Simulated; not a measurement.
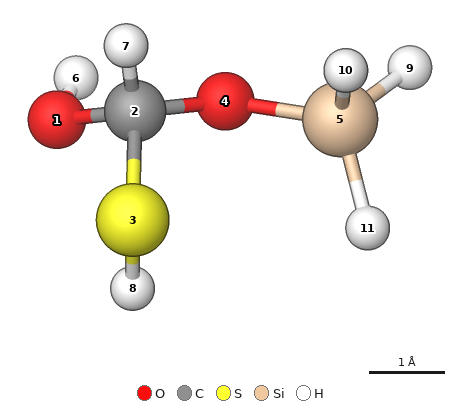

This is the input geometry for a relaxation of CH6O2SSi. A ball-and-stick model, seen at a tilt.

The start comes from PBE-D4/def2-SVP.

The calculation used RKS PBE0-D4/def2-TZVP.

Input
```yaml
crystal:
  periodic: [false, false, false]
  atoms:
    - {symbol: O, position_ang: [-1.506650, -1.588307, 0.527973]}
    - {symbol: C, position_ang: [-0.821326, -0.384759, 0.589881]}
    - {symbol: S, position_ang: [0.492861, -0.498848, 1.893768]}
    - {symbol: O, position_ang: [-0.325464, -0.083513, -0.687595]}
    - {symbol: Si, position_ang: [0.894805, 1.067532, -0.971218]}
    - {symbol: H, position_ang: [-1.921147, -1.606961, -0.358370]}
    - {symbol: H, position_ang: [-1.460727, 0.461976, 0.952253]}
    - {symbol: H, position_ang: [1.036507, -1.633460, 1.367520]}
    - {symbol: H, position_ang: [0.749586, 1.376197, -2.431826]}
    - {symbol: H, position_ang: [0.658245, 2.308009, -0.153603]}
    - {symbol: H, position_ang: [2.268811, 0.525136, -0.708182]}
basis:
  gaussian: {orbitals: def2-TZVP}
hamiltonian: {xc: pbe0, dispersion: d4}
relax: {f_tol: 0.005, max_steps: 150}
```

Launched with:
```bash
dft run in.yaml --threads 4 --pin off --events-out ev --progress --plain --max-ram 10444MiB
```

Where does the relaxation end?

Answer. H6 moves most after the best rigid fit: 0.060 Å. By element the largest moves are H 0.060 Å, O 0.036 Å, S 0.026 Å, C 0.024 Å, Si 0.015 Å. Among the contacts that change: O4–Si5 1.701 → 1.661 Å, C2–S3 1.855 → 1.818 Å, C2–H7 1.121 → 1.101 Å, S3–H8 1.364 → 1.344 Å. The energy falls by 6.34 kJ/mol in 9 accepted moves (10 points after the start). The largest force component goes from 0.66 to 0.0025 eV/Å. The line search rejected the trial step at point 9 of the run, counted from 0. Cost: 34 s on 4 threads of Arm Neoverse V2, on a shared host.

Step by step:

| step | E − E(0), kJ/mol | largest force component, eV/Å | note |
| --- | --- | --- | --- |
| 0 | 0.00 | 0.6594 |  |
| 1 | -4.95 | 0.3781 |  |
| 2 | -6.12 | 0.1002 |  |
| 3 | -6.23 | 0.0489 |  |
| 4 | -6.27 | 0.0250 |  |
| 5 | -6.31 | 0.0323 |  |
| 6 | -6.32 | 0.0178 |  |
| 7 | -6.33 | 0.0191 |  |
| 8 | -6.33 | 0.0119 |  |
| 9 | -6.33 | 0.0134 | rejected |
| 10 | -6.34 | 0.0025 |  |

Final geometry:

```xyz
11

O    -1.4784   -1.5835    0.5061
C    -0.7983   -0.3825    0.5834
S     0.4720   -0.5019    1.8780
O    -0.2976   -0.0726   -0.6785
Si    0.8870    1.0560   -0.9649
H    -1.9634   -1.5769   -0.3273
H    -1.4514    0.4353    0.9237
H     1.0526   -1.5953    1.3552
H     0.7466    1.3644   -2.4076
H     0.6529    2.2770   -0.1514
H     2.2433    0.5230   -0.6961
```

After the run, drawn alike:

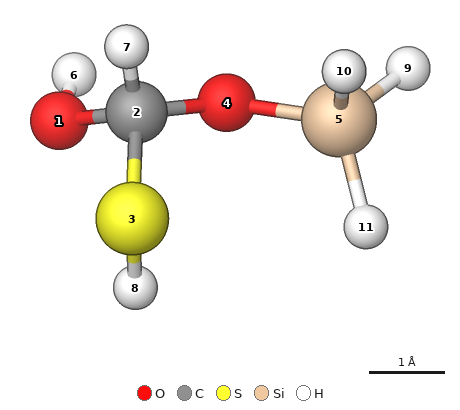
